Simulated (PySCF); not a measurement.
## Electronic structure of C$_{7}$H$_{13}$NO in real space

| atom | x (Å) | y (Å) | z (Å) |
| --- | --- | --- | --- |
| C | 3.6422 | 0.2694 | 0.2496 |
| C | 2.4354 | -0.6241 | 0.4591 |
| O | 2.4269 | -1.5764 | 1.2077 |
| N | 1.3665 | -0.2698 | -0.2935 |
| C | 0.0837 | -0.9271 | -0.1897 |
| C | -0.9590 | -0.0360 | 0.4743 |
| C | -1.5117 | 1.1313 | -0.3661 |
| C | -2.9412 | 0.6847 | -0.0240 |
| C | -2.3813 | -0.6155 | 0.5734 |
| H | 3.4111 | 1.2882 | 0.5534 |
| H | 4.4689 | -0.1023 | 0.8473 |
| H | 3.9290 | 0.2721 | -0.7995 |
| H | 1.4062 | 0.5734 | -0.8434 |
| H | -0.2560 | -1.2201 | -1.1895 |
| H | 0.2438 | -1.8257 | 0.4114 |
| H | -0.5778 | 0.2948 | 1.4421 |
| H | -1.2348 | 2.1314 | -0.0386 |
| H | -1.2816 | 1.0300 | -1.4259 |
| H | -3.4184 | 1.3217 | 0.7175 |
| H | -3.6153 | 0.5659 | -0.8696 |
| H | -2.7226 | -0.8679 | 1.5742 |
| H | -2.5242 | -1.4785 | -0.0740 |

Geometry: GFN2-xTB.

Theory: PBE0/pcSseg-1, SCF density, gas phase, non-relativistic (PySCF).

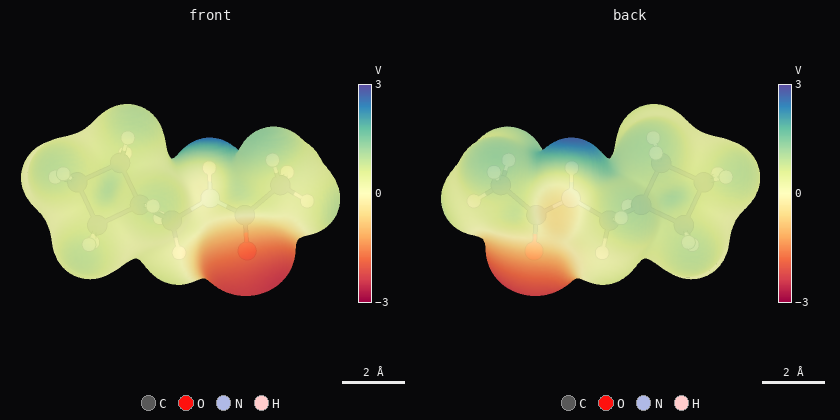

Figure 1. The electrostatic potential painted on the density surface at 0.004 e/bohr³, seen from the front and from behind; red is negative and blue positive.

> Which sites attract a positive test charge, and which a negative one?

A positive charge is drawn to the negative regions and a negative charge to the positive ones. The most negative region (about −2.4 V, or −55 kcal/mol for a unit charge) lies over O3, the most positive (about +2.6 V, or +60 kcal/mol for a unit charge) over H13. O3 is a likely acceptor of a hydrogen bond.

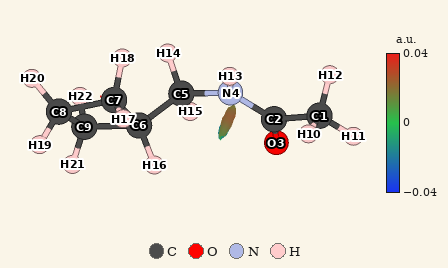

Figure 2. Non-covalent interaction (NCI) plot: the surface where the reduced density gradient is 0.6, for densities under 0.05 a.u., coloured by sign(λ₂)ρ; seen from one side.

> Identify the weak interactions.

Between H15 and C5 on one side and O3 and C2 on the other: a weak contact, attractive (blue-green) on one side and crowded (olive to red) on the other.

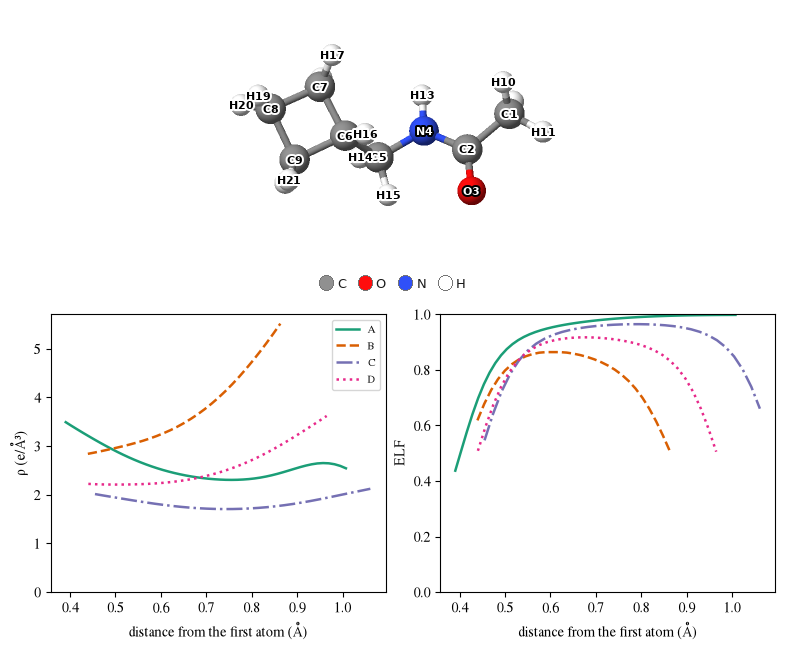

Figure 3. Total electron density and ELF along straight lines between neighbouring atoms. The curves leave out the atomic cores. The structure is drawn too.

> Which curve belongs to which contact (C–C, C–N, C–O and N–H)? The first atom named is at distance zero.

Curve A: N–H (1.01 Å): ρ is about 2.9 e/Å³ halfway; the ELF climbs to about 1 towards the hydrogen, as it does in any bond to H (a covalent bond by its length). Curve B: C–O (1.21 Å): ρ is about 3.3 e/Å³ halfway; the ELF peaks at about 0.85 between the atoms: a multiple bond. Curve C: C–C (1.52 Å): ρ is about 1.7 e/Å³ halfway; the ELF peaks at about 0.95 between the atoms: a covalent bond. Curve D: C–N (1.35 Å): the density is about 2.3 e/Å³ at the midpoint; the ELF peaks at about 0.90 between the atoms: a covalent bond.

Time and hardware: the PBE0/pcSseg-1 NMR shielding run behind this (22 atoms in its input) took 40 s of wall time on one thread of Intel Xeon 6975P-C, with a peak memory of 1 GiB. The host was shared with other jobs, which can slow a run.
